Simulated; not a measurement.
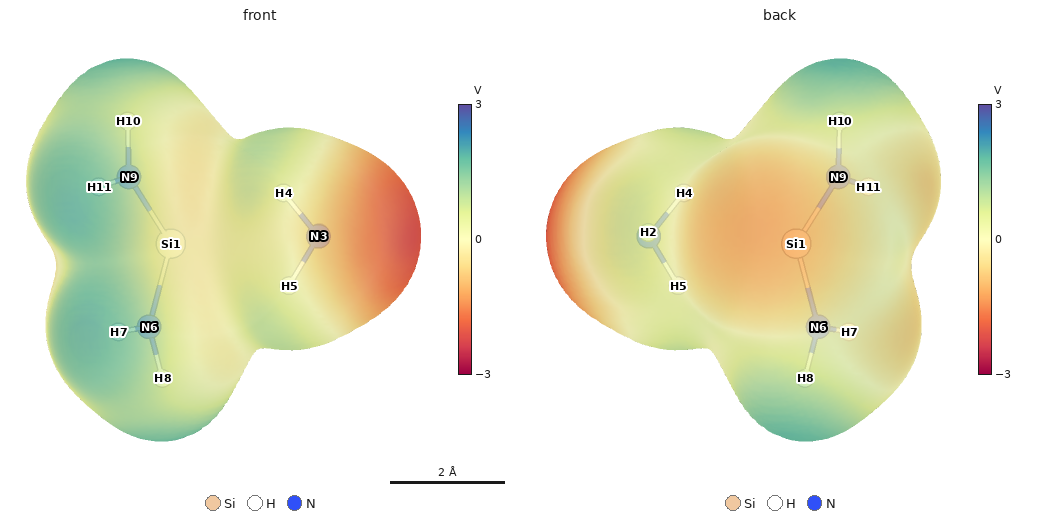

The picture shows: H$_{4}$N$_{2}$Si···NH$_{3}$. The molecular electrostatic potential painted on the density surface at 0.002 e/bohr³, seen from the front and from behind; red is negative and blue positive.

Not at a stationary point (largest force 0.5 eV/Å).

Computed with an electronic-structure code, RKS PBE-D4/6-31G*.

Input

```
crystal:
  periodic: [false, false, false]
  atoms:
    - { symbol: Si, position_ang: [0.0, 0.0, 0.0] }
    - { symbol: H, position_ang: [0.8198, 0.0, 1.4434] }
    - { symbol: "N", position_ang: [1.9526, 0.0, 0.5176] }
    - { symbol: H, position_ang: [2.4509, -0.918, 0.3369] }
    - { symbol: H, position_ang: [2.4539, 0.918, 0.3453] }
    - { symbol: "N", position_ang: [-0.8572, 1.4851, -0.6061] }
    - { symbol: H, position_ang: [-1.8773, 1.43, -0.8888] }
    - { symbol: H, position_ang: [-0.3367, 2.4058, -0.6766] }
    - { symbol: "N", position_ang: [-0.8572, -1.4851, -0.6061] }
    - { symbol: H, position_ang: [-1.3922, -2.1014, 0.0704] }
    - { symbol: H, position_ang: [-0.8219, -1.7344, -1.6357] }
basis:
  gaussian: { orbitals: "6-31G*" }
hamiltonian:
  xc: pbe
  dispersion: d4
relax:
  f_tol: 0.15
  max_steps: 25
  restrain:
    - { distance: [1, 2], at: 1.06, k: 30.0 }
    - { distance: [0, 1], at: 2.66, k: 30.0 }
    - { distance: [0, 2], at: 3.02, k: 30.0 }
output:
  orbitals: {}
```

Command:

```sh
dft run input.yaml --threads 1 --pin off --max-ram 2048MiB --backend cpu --events-out ev --progress --plain --runs-dir out
```

The fields are those of the run's last geometry, not of the input's.

Q: Which sites attract a positive test charge, and which a negative one?

A: A positive charge is drawn to the negative regions and a negative charge to the positive ones. The most negative region (about −2.2 V) lies over N3, the most positive (about +1.9 V) over H7 and H11. N3 is a likely acceptor of a hydrogen bond.

The PBE-D4/6-31G* relaxation behind this (11 atoms in its input) needed 46 s on one thread of Arm Neoverse V1, with a peak memory of 0.12 GiB. The host was shared, so the time is rough. The program was a development build.
